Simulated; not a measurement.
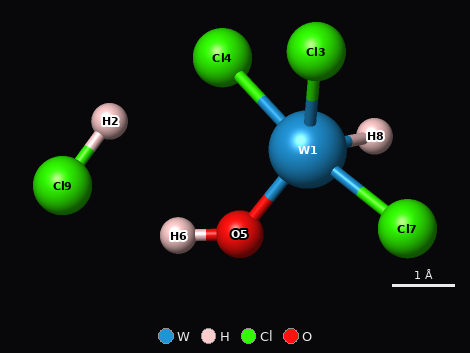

Fig. 1: The starting structure (ball-and-stick view, seen at a tilt; atoms are numbered from 1 in the order of the input). Sticks mark near contacts. Bond lengths as drawn: Cl–H 1.34 Å, Cl–W 2.29 to 2.41 Å, H–O 1.01 Å, H–W 1.69 Å and O–W 1.83 Å.

# WH3Cl4O: nudged elastic band

System: WH3Cl4O, multiplicity 2.
Method: UKS PBE/def2-SVP.

It belongs to a series of runs on one base structure; here: band between the two ends. Figures and captions count atoms from 1; the log counts them from 0 in places.

Input:
```yaml
crystal:
  periodic: [false, false, false]
  atoms:
    - { symbol: W, position_ang: [0.145152, -0.502916, -0.318387] }
    - { symbol: H, position_ang: [-0.421951, 1.616089, 2.309058] }
    - { symbol: Cl, position_ang: [2.410317, -0.747245, -0.138879] }
    - { symbol: Cl, position_ang: [0.411105, 1.79705, 0.349699] }
    - { symbol: O, position_ang: [-1.319037, -0.641533, 0.771415] }
    - { symbol: H, position_ang: [-1.466813, -0.265451, 1.695827] }
    - { symbol: Cl, position_ang: [-0.089768, -2.577825, -1.319688] }
    - { symbol: H, position_ang: [-0.356209, 0.16073, -1.790542] }
    - { symbol: Cl, position_ang: [-1.139897, 1.034803, 3.275197] }
magnetization:
  spin_polarized: true
  initial_magnetization: 1
basis:
  gaussian: { orbitals: def2-SVP }
hamiltonian:
  xc: pbe
neb:
  order_check: false
  images: 7
  f_tol: 0.03
  max_iterations: 44
  final_atoms:
    - { symbol: W, position_ang: [-0.12899544, -0.11038619, -0.38671266] }
    - { symbol: H, position_ang: [0.44330539, 0.19091475, 2.76249214] }
    - { symbol: Cl, position_ang: [1.87638508, -0.04764741, 0.81176276] }
    - { symbol: Cl, position_ang: [0.30767239, 2.07533182, -1.05191766] }
    - { symbol: O, position_ang: [-1.74884897, 0.03709393, 0.4575293] }
    - { symbol: H, position_ang: [-1.79761803, 0.13779909, 1.44903521] }
    - { symbol: Cl, position_ang: [0.15433448, -2.41257566, -0.5608922] }
    - { symbol: H, position_ang: [-0.23915209, -0.28976476, -2.0634154] }
    - { symbol: Cl, position_ang: [-0.69418381, 0.29293643, 3.41581852] }
  initial_path:
    images:
      - { positions_ang: [[0.145152, -0.502916, -0.318387], [-0.421951, 1.616089, 2.309058], [2.410317, -0.747245, -0.138879], [0.411105, 1.79705, 0.349699], [-1.319037, -0.641533, 0.771415], [-1.466813, -0.265451, 1.695827], [-0.089768, -2.577825, -1.319688], [-0.356209, 0.16073, -1.790542], [-1.139897, 1.034803, 3.275197]] }
      - { positions_ang: [[0.11029582, -0.39073102, -0.23790928], [-0.31990045, 1.23988354, 2.22341047], [2.40602531, -0.60049101, -0.09512173], [0.33686385, 1.92904209, 0.2132926], [-1.47232297, -0.47317256, 0.57282142], [-1.67110381, -0.19899042, 1.50269496], [-0.09299746, -2.54171137, -0.93902241], [-0.2614738, 0.07089151, -1.77048539], [-0.8624875, 0.83898124, 3.36401936]] }
      - { positions_ang: [[0.07543964, -0.27854603, -0.15743156], [-0.2178499, 0.86367807, 2.13776295], [2.40173362, -0.45373702, -0.05136446], [0.2626227, 2.06103418, 0.0768862], [-1.62560894, -0.30481211, 0.37422784], [-1.87539462, -0.13252984, 1.30956291], [-0.09622692, -2.50559775, -0.55835682], [-0.1667386, -0.01894698, -1.75042878], [-0.58507799, 0.64315948, 3.45284172]] }
      - { positions_ang: [[0.04058347, -0.16636105, -0.07695384], [-0.11579935, 0.48747261, 2.05211542], [2.39744192, -0.30698304, -0.00760719], [0.18838156, 2.19302627, -0.05952019], [-1.7788949, -0.13645167, 0.17563427], [-2.07968543, -0.06606925, 1.11643087], [-0.09945637, -2.46948412, -0.17769124], [-0.07200341, -0.10878546, -1.73037218], [-0.30766849, 0.44733772, 3.54166408]] }
      - { positions_ang: [[0.00572729, -0.05417607, 0.00352388], [-0.0137488, 0.11126714, 1.9664679], [2.39315023, -0.16022905, 0.03615008], [0.11414041, 2.32501835, -0.19592659], [-1.93218087, 0.03190878, -0.02295931], [-2.28397624, 0.00039133, 0.92329882], [-0.10268583, -2.43337049, 0.20297435], [0.02273179, -0.19862395, -1.71031557], [-0.03025899, 0.25151596, 3.63048643]] }
      - { positions_ang: [[-0.02795339, -0.0682286, -0.09403526], [0.10051475, 0.13117905, 2.16547396], [2.26395894, -0.13208364, 0.23005325], [0.1625234, 2.26259672, -0.40992436], [-1.8863479, 0.03320507, 0.09716284], [-2.16238669, 0.03474327, 1.05473292], [-0.03843075, -2.42817178, 0.01200771], [-0.04273918, -0.22140915, -1.79859053], [-0.19624019, 0.26187108, 3.57681946]] }
      - { positions_ang: [[-0.06163407, -0.08228113, -0.19159439], [0.2147783, 0.15109095, 2.36448002], [2.13476765, -0.10393823, 0.42395642], [0.2109064, 2.20017509, -0.62392213], [-1.84051492, 0.03450136, 0.21728499], [-2.04079714, 0.06909521, 1.18616702], [0.02582433, -2.42297308, -0.17895893], [-0.10821015, -0.24419435, -1.88686548], [-0.3622214, 0.27222619, 3.52315248]] }
      - { positions_ang: [[-0.09531476, -0.09633366, -0.28915353], [0.32904185, 0.17100285, 2.56348608], [2.00557637, -0.07579282, 0.61785959], [0.25928939, 2.13775346, -0.8379199], [-1.79468195, 0.03579764, 0.33740715], [-1.91920758, 0.10344715, 1.31760111], [0.09007941, -2.41777437, -0.36992556], [-0.17368112, -0.26697956, -1.97514044], [-0.52820261, 0.28258131, 3.4694855]] }
      - { positions_ang: [[-0.12899544, -0.11038619, -0.38671266], [0.44330539, 0.19091475, 2.76249214], [1.87638508, -0.04764741, 0.81176276], [0.30767239, 2.07533182, -1.05191766], [-1.74884897, 0.03709393, 0.4575293], [-1.79761803, 0.13779909, 1.44903521], [0.15433448, -2.41257566, -0.5608922], [-0.23915209, -0.28976476, -2.0634154], [-0.69418381, 0.29293643, 3.41581852]] }
```

Machine: 4 threads of Arm Neoverse V2, 24 GiB of memory available, shared host.

Launch command:
```bash
dft run input.yaml --threads 4 --pin off --max-ram 5120MiB --backend cpu --events-out ev --progress --plain --runs-dir out
```

The program's output:
```
Engine: dft, aarch64-unknown-linux-gnu
Functional definition: PBE
  parameter kappa = 0.804
  parameter beta = 0.06672455060314922
  exchange = pbe_x(kappa = kappa, mu = beta*pi^2/3)
  correlation = pbe_c(beta = beta)
1404 factors; their error is unknown
mean field evaluation 1: about -53972.3840 eV, gradient 3.9e1 eV
mean field evaluation 2: about -53844.0608 eV, gradient 1.6e2 eV
mean field evaluation 4: about -53976.9206 eV, gradient 1.6e1 eV
mean field evaluation 8: about -53978.2413 eV, gradient 2.2e-1 eV
mean field evaluation 16: about -53978.1583 eV, gradient 1.3e-3 eV
mean field evaluation 32: about -53977.9565 eV, gradient 1.4e0 eV
mean field -53978.15827320 eV, -1983.6607288303 hartree, gradient 2.4e-5 eV, S^2 0.754375; 4 other end points of the search recorded, 0 dependent functions left out
the calculation of the forces begins
reference -53978.15833738 eV, -1983.6607311887 hartree; 47, 46 occupied and 86, 87 virtual orbitals, 1404 factors
1404 factors; their error is unknown
mean field evaluation 64: about -53977.7192 eV, gradient 1.6e0 eV
mean field -53978.05462773 eV, -1983.6569199294 hartree, gradient 2.3e-5 eV, S^2 0.754334; 2 other end points of the search recorded, 0 dependent functions left out
[... from here on the field's lines of each further geometry are left out, up to the last ...]
NEB iter   1: max|band force component| = 3.773e0 eV/Å  barrier→ = 2.5563 eV  barrier← = 2.4527 eV  Δτ_max = 0.2000 Å  (1205 SCF iters)
NEB iter   2: max|band force component| = 2.297e0 eV/Å  barrier→ = 1.4041 eV  barrier← = 1.3004 eV  Δτ_max = 0.2000 Å  (376 SCF iters)
NEB iter   3: max|band force component| = 5.487e0 eV/Å  barrier→ = 1.1974 eV  barrier← = 1.0937 eV  Δτ_max = 0.0994 Å  (316 SCF iters)
NEB iter   4: max|band force component| = 8.774e-1 eV/Å  barrier→ = 0.7661 eV  barrier← = 0.6625 eV  Δτ_max = 0.2000 Å  (289 SCF iters)
NEB iter   5: max|band force component| = 1.435e0 eV/Å  barrier→ = 0.5555 eV  barrier← = 0.4519 eV  Δτ_max = 0.0995 Å  (296 SCF iters)
NEB iter   6: max|band force component| = 6.282e-1 eV/Å  barrier→ = 0.4753 eV  barrier← = 0.3717 eV  Δτ_max = 0.1963 Å  (287 SCF iters)
NEB iter   7: max|band force component| = 5.522e-1 eV/Å  barrier→ = 0.3577 eV  barrier← = 0.2541 eV  Δτ_max = 0.1961 Å  (287 SCF iters)
NEB iter   8: max|band force component| = 3.824e-1 eV/Å  barrier→ = 0.2753 eV  barrier← = 0.1717 eV  CI = image 4  Δτ_max = 0.1981 Å  (271 SCF iters)
NEB iter   9: max|band force component| = 4.739e-1 eV/Å  barrier→ = 0.2036 eV  barrier← = 0.1000 eV  CI = image 4  Δτ_max = 0.1009 Å  (278 SCF iters)
NEB iter  10: max|band force component| = 3.366e-1 eV/Å  barrier→ = 0.2044 eV  barrier← = 0.1007 eV  CI = image 4  Δτ_max = 0.1018 Å  (265 SCF iters)
NEB iter  11: max|band force component| = 3.845e-1 eV/Å  barrier→ = 0.2158 eV  barrier← = 0.1122 eV  CI = image 4  Δτ_max = 0.1002 Å  (267 SCF iters)
NEB iter  12: max|band force component| = 6.891e-1 eV/Å  barrier→ = 0.2462 eV  barrier← = 0.1426 eV  CI = image 4  Δτ_max = 0.0998 Å  (269 SCF iters)
NEB iter  13: max|band force component| = 5.642e-1 eV/Å  barrier→ = 0.2461 eV  barrier← = 0.1425 eV  CI = image 4  Δτ_max = 0.2000 Å  (260 SCF iters)
NEB iter  14: max|band force component| = 1.908e-1 eV/Å  barrier→ = 0.2062 eV  barrier← = 0.1026 eV  CI = image 4  Δτ_max = 0.2000 Å  (270 SCF iters)
NEB iter  15: max|band force component| = 4.337e-1 eV/Å  barrier→ = 0.1808 eV  barrier← = 0.0772 eV  CI = image 4  Δτ_max = 0.1003 Å  (272 SCF iters)
NEB iter  16: max|band force component| = 3.542e-1 eV/Å  barrier→ = 0.1819 eV  barrier← = 0.0783 eV  CI = image 4  Δτ_max = 0.1033 Å  (267 SCF iters)
NEB iter  17: max|band force component| = 3.723e-1 eV/Å  barrier→ = 0.1743 eV  barrier← = 0.0707 eV  CI = image 4  Δτ_max = 0.0999 Å  (267 SCF iters)
NEB iter  18: max|band force component| = 3.350e-1 eV/Å  barrier→ = 0.1641 eV  barrier← = 0.0604 eV  CI = image 4  Δτ_max = 0.1004 Å  (262 SCF iters)
NEB iter  19: max|band force component| = 4.445e-1 eV/Å  barrier→ = 0.1520 eV  barrier← = 0.0483 eV  CI = image 4  Δτ_max = 0.0506 Å  (270 SCF iters)
NEB iter  20: max|band force component| = 1.932e-1 eV/Å  barrier→ = 0.1457 eV  barrier← = 0.0420 eV  CI = image 4  Δτ_max = 0.0994 Å  (264 SCF iters)
NEB iter  21: max|band force component| = 1.007e0 eV/Å  barrier→ = 0.1321 eV  barrier← = 0.0285 eV  CI = image 6  Δτ_max = 0.0501 Å  (261 SCF iters)
NEB iter  22: max|band force component| = 9.351e-1 eV/Å  barrier→ = 0.1390 eV  barrier← = 0.0353 eV  CI = image 6  Δτ_max = 0.1003 Å  (264 SCF iters)
NEB iter  23: max|band force component| = 9.604e-1 eV/Å  barrier→ = 0.1476 eV  barrier← = 0.0439 eV  CI = image 6  Δτ_max = 0.1004 Å  (270 SCF iters)
NEB iter  24: max|band force component| = 1.193e0 eV/Å  barrier→ = 0.1517 eV  barrier← = 0.0481 eV  CI = image 6  Δτ_max = 0.1975 Å  (272 SCF iters)
NEB iter  25: max|band force component| = 4.547e-1 eV/Å  barrier→ = 0.1698 eV  barrier← = 0.0662 eV  CI = image 5  Δτ_max = 0.2000 Å  (268 SCF iters)
NEB iter  26: max|band force component| = 1.140e0 eV/Å  barrier→ = 0.1515 eV  barrier← = 0.0479 eV  CI = image 6  Δτ_max = 0.0999 Å  (265 SCF iters)
NEB iter  27: max|band force component| = 5.852e-1 eV/Å  barrier→ = 0.1516 eV  barrier← = 0.0480 eV  CI = image 6  Δτ_max = 0.1464 Å  (273 SCF iters)
NEB iter  28: max|band force component| = 2.165e-1 eV/Å  barrier→ = 0.1517 eV  barrier← = 0.0480 eV  CI = image 6  Δτ_max = 0.0624 Å  (267 SCF iters)
NEB iter  29: max|band force component| = 1.471e-1 eV/Å  barrier→ = 0.1516 eV  barrier← = 0.0479 eV  CI = image 6  Δτ_max = 0.0316 Å  (264 SCF iters)
NEB iter  30: max|band force component| = 7.561e-2 eV/Å  barrier→ = 0.1515 eV  barrier← = 0.0479 eV  CI = image 6  Δτ_max = 0.0199 Å  (257 SCF iters)
NEB iter  31: max|band force component| = 9.992e-2 eV/Å  barrier→ = 0.1515 eV  barrier← = 0.0479 eV  CI = image 6  Δτ_max = 0.0100 Å  (232 SCF iters)
NEB iter  32: max|band force component| = 5.990e-2 eV/Å  barrier→ = 0.1515 eV  barrier← = 0.0479 eV  CI = image 6  Δτ_max = 0.0100 Å  (226 SCF iters)
NEB iter  33: max|band force component| = 5.371e-2 eV/Å  barrier→ = 0.1515 eV  barrier← = 0.0479 eV  CI = image 6  Δτ_max = 0.0050 Å  (241 SCF iters)
NEB iter  34: max|band force component| = 3.144e-2 eV/Å  barrier→ = 0.1515 eV  barrier← = 0.0479 eV  CI = image 6  Δτ_max = 0.0050 Å  (226 SCF iters)
the calculation of the forces begins
reference -53978.04491704 eV, -1983.6565630683 hartree; 47, 46 occupied and 86, 87 virtual orbitals, 1404 factors
1404 factors; their error is unknown
mean field evaluation 2464: about -53977.6206 eV, gradient 9.3e0 eV
mean field -53978.00675845 eV, -1983.6551607661 hartree, gradient 3.4e-5 eV, S^2 0.754258; 5 other end points of the search recorded, 0 dependent functions left out
the calculation of the forces begins
reference -53978.00682430 eV, -1983.6551631857 hartree; 47, 46 occupied and 86, 87 virtual orbitals, 1404 factors
NEB iter  35: max|band force component| = 2.212e-2 eV/Å  barrier→ = 0.1515 eV  barrier← = 0.0479 eV  CI = image 6  Δτ_max = 0.0000 Å  (825 SCF iters)
```

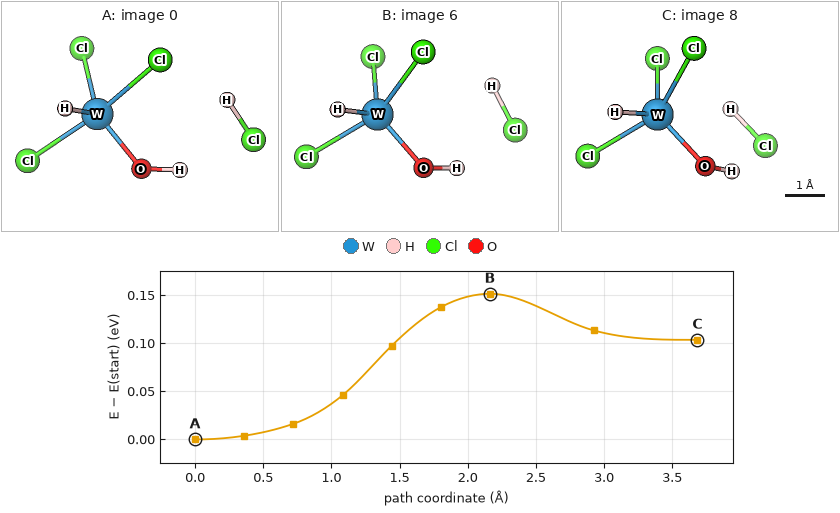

Fig. 2: Images of the last band (counted from 0; ball-and-stick, seen at a tilt) above the energy along the path; the line is a cubic interpolation that uses the forces. The highest image is number 6, 0.152 eV above the start and 0.048 eV above the end (the climbing image); the end lies 0.104 eV above the start. The path is 3.68 Å long. The band converged in 35 iterations.

```
Total energy: -53978.00682430 eV, -1983.6551631857 hartree
Atom 0 at    -0.076137    -0.305467    -0.387215 Å, force     0.000980    -0.000736     0.000209 eV/Å
Atom 1 at     0.321439     0.996544     2.805302 Å, force    -0.000506    -0.000135     0.000325 eV/Å
Atom 2 at     2.009628    -0.557169     0.577598 Å, force    -0.000980     0.000454    -0.000463 eV/Å
Atom 3 at     0.348873     1.993131    -0.486772 Å, force     0.000282     0.000803     0.000037 eV/Å
Atom 4 at    -1.673460    -0.260810     0.516905 Å, force     0.000002     0.000400     0.000785 eV/Å
Atom 5 at    -1.734562    -0.023173     1.481343 Å, force    -0.000218    -0.000276    -0.000605 eV/Å
Atom 6 at     0.006473    -2.540218    -1.026461 Å, force    -0.000189    -0.000052    -0.000021 eV/Å
Atom 7 at    -0.243375    -0.097553    -2.057804 Å, force     0.000071    -0.000401     0.000010 eV/Å
Atom 8 at    -0.785980     0.668417     3.410804 Å, force     0.000557    -0.000057    -0.000277 eV/Å
Dipole moment:    -0.208486     0.181065     0.518019 e Å
this run last wrote the band of iteration 35 to [file]
```

The last band as extended XYZ (Å, eV, eV/Å):
```
9
Properties=species:S:1:pos:R:3:forces:R:3 image=0 energy=-53978.15827
W     0.1452   -0.5029   -0.3184   -0.0161  -0.0051  -0.0152
H    -0.4220    1.6161    2.3091   -0.0139  -0.0070   0.0127
Cl    2.4103   -0.7472   -0.1389    0.0007  -0.0107  -0.0045
Cl    0.4111    1.7971    0.3497   -0.0028   0.0030   0.0060
O    -1.3190   -0.6415    0.7714    0.0027   0.0066   0.0177
H    -1.4668   -0.2655    1.6958   -0.0006  -0.0054  -0.0177
Cl   -0.0898   -2.5778   -1.3197    0.0106   0.0124   0.0092
H    -0.3562    0.1607   -1.7905    0.0038  -0.0014   0.0097
Cl   -1.1399    1.0348    3.2752    0.0154   0.0076  -0.0179
9
Properties=species:S:1:pos:R:3:forces:R:3 image=1 energy=-53978.15446
W     0.0991   -0.4759   -0.3157    0.0029  -0.0019  -0.0003
H    -0.3288    1.5769    2.3006   -0.0069   0.0019   0.0013
Cl    2.3425   -0.7286    0.0387    0.0042  -0.0035  -0.0092
Cl    0.3393    1.8441    0.2715    0.0046  -0.0031   0.0046
O    -1.4141   -0.5924    0.7107    0.0052  -0.0022   0.0044
H    -1.5320   -0.2497    1.6497    0.0039  -0.0006   0.0019
Cl   -0.0613   -2.5792   -1.2698   -0.0023  -0.0002  -0.0037
H    -0.3049    0.1330   -1.8404   -0.0024   0.0021   0.0026
Cl   -0.9668    0.9455    3.2882   -0.0093   0.0075  -0.0015
9
Properties=species:S:1:pos:R:3:forces:R:3 image=2 energy=-53978.14202
W     0.0550   -0.4517   -0.3074    0.0023  -0.0058   0.0023
H    -0.2192    1.5408    2.2964   -0.0166   0.0089  -0.0123
Cl    2.2618   -0.7227    0.2214    0.0123  -0.0106  -0.0162
Cl    0.3049    1.8819    0.1859    0.0067  -0.0071   0.0177
O    -1.5128   -0.5236    0.6430    0.0100  -0.0074   0.0072
H    -1.6152   -0.2126    1.5910    0.0111  -0.0020   0.0068
Cl   -0.0550   -2.5895   -1.1925   -0.0064   0.0007  -0.0096
H    -0.2370    0.0848   -1.8841   -0.0034   0.0084   0.0067
Cl   -0.8097    0.8664    3.2799   -0.0160   0.0150  -0.0026
9
Properties=species:S:1:pos:R:3:forces:R:3 image=3 energy=-53978.11234
W     0.0178   -0.4227   -0.3109    0.0111  -0.0174   0.0081
H    -0.0974    1.4985    2.3698   -0.0430   0.0282  -0.0552
Cl    2.1849   -0.6896    0.3762    0.0195  -0.0240  -0.0251
Cl    0.2930    1.9168    0.0449    0.0015  -0.0088   0.0701
O    -1.5918   -0.4517    0.5740    0.0076  -0.0165   0.0111
H    -1.6981   -0.1651    1.5243    0.0105  -0.0101   0.0076
Cl   -0.0254   -2.6044   -1.0977   -0.0163   0.0004  -0.0152
H    -0.1850    0.0035   -1.9353    0.0035   0.0216   0.0186
Cl   -0.7251    0.7882    3.2884    0.0056   0.0265  -0.0200
9
Properties=species:S:1:pos:R:3:forces:R:3 image=4 energy=-53978.06077
W    -0.0073   -0.3911   -0.3352    0.0096  -0.0128   0.0079
H     0.0157    1.4194    2.5301   -0.0579   0.0464  -0.0488
Cl    2.1312   -0.6326    0.4660    0.0203  -0.0294  -0.0249
Cl    0.2986    1.9458   -0.1594    0.0012  -0.0101   0.0789
O    -1.6246   -0.3987    0.5368    0.0070  -0.0172   0.0066
H    -1.7284   -0.1282    1.4893    0.0017  -0.0130   0.0057
Cl    0.0223   -2.6042   -1.0412   -0.0176  -0.0042  -0.0144
H    -0.1791   -0.0678   -1.9871    0.0069   0.0206   0.0154
Cl   -0.7554    0.7311    3.3345    0.0287   0.0198  -0.0266
9
Properties=species:S:1:pos:R:3:forces:R:3 image=5 energy=-53978.02062
W    -0.0372   -0.3551   -0.3629   -0.0065  -0.0062   0.0133
H     0.1636    1.2541    2.6905   -0.0466   0.0337  -0.0046
Cl    2.0713   -0.6133    0.5294    0.0082  -0.0185  -0.0184
Cl    0.3446    1.9627   -0.3465    0.0035  -0.0005   0.0372
O    -1.6500   -0.3203    0.5168    0.0180  -0.0118  -0.0175
H    -1.7400   -0.0648    1.4736    0.0011  -0.0054   0.0149
Cl    0.0092   -2.5845   -1.0206   -0.0108  -0.0085  -0.0093
H    -0.1950   -0.1016   -2.0281    0.0039   0.0091   0.0061
Cl   -0.7935    0.6965    3.3817    0.0291   0.0080  -0.0218
9
Properties=species:S:1:pos:R:3:forces:R:3 image=6 energy=-53978.00676
W    -0.0761   -0.3055   -0.3872    0.0010  -0.0007   0.0002
H     0.3214    0.9965    2.8053   -0.0005  -0.0001   0.0003
Cl    2.0096   -0.5572    0.5776   -0.0010   0.0005  -0.0005
Cl    0.3489    1.9931   -0.4868    0.0003   0.0008   0.0000
O    -1.6735   -0.2608    0.5169    0.0000   0.0004   0.0008
H    -1.7346   -0.0232    1.4813   -0.0002  -0.0003  -0.0006
Cl    0.0065   -2.5402   -1.0265   -0.0002  -0.0001   0.0000
H    -0.2434   -0.0976   -2.0578    0.0001  -0.0004   0.0000
Cl   -0.7860    0.6684    3.4108    0.0006  -0.0001  -0.0003
9
Properties=species:S:1:pos:R:3:forces:R:3 image=7 energy=-53978.04485
W    -0.1306   -0.2143   -0.3743   -0.0056   0.0060  -0.0016
H     0.4571    0.4693    2.7388    0.0119  -0.0318  -0.0059
Cl    1.8750   -0.3269    0.8132   -0.0066   0.0129   0.0158
Cl    0.3045    2.0453   -0.7209   -0.0017   0.0015  -0.0148
O    -1.7446   -0.1743    0.4952   -0.0030   0.0065   0.0013
H    -1.7851    0.0554    1.4652   -0.0043   0.0052  -0.0028
Cl    0.1369   -2.4671   -0.8816    0.0070   0.0043   0.0096
H    -0.2523   -0.1560   -2.0599   -0.0007  -0.0046   0.0004
Cl   -0.6880    0.6422    3.3579    0.0030   0.0000  -0.0021
9
Properties=species:S:1:pos:R:3:forces:R:3 image=8 energy=-53978.05463
W    -0.1290   -0.1104   -0.3867    0.0020  -0.0005   0.0006
H     0.4433    0.1909    2.7625    0.0013   0.0001  -0.0005
Cl    1.8764   -0.0476    0.8118   -0.0022  -0.0002  -0.0008
Cl    0.3077    2.0753   -1.0519   -0.0002   0.0005  -0.0002
O    -1.7488    0.0371    0.4575    0.0012  -0.0008  -0.0013
H    -1.7976    0.1378    1.4490   -0.0006   0.0004   0.0022
Cl    0.1543   -2.4126   -0.5609   -0.0005   0.0001  -0.0004
H    -0.2392   -0.2898   -2.0634    0.0003   0.0002   0.0007
Cl   -0.6942    0.2929    3.4158   -0.0013   0.0002  -0.0004
```

Results in brief:

| quantity | value |
| --- | --- |
| outcome | converged |
| highest image above the start | 0.151 eV |
| highest image above the end | 0.048 eV |
| wall time | 17 min (CPU time 65 min) |
| peak memory | 0.44 GiB |

Whether the highest image is a saddle point, and of what order, was not checked.
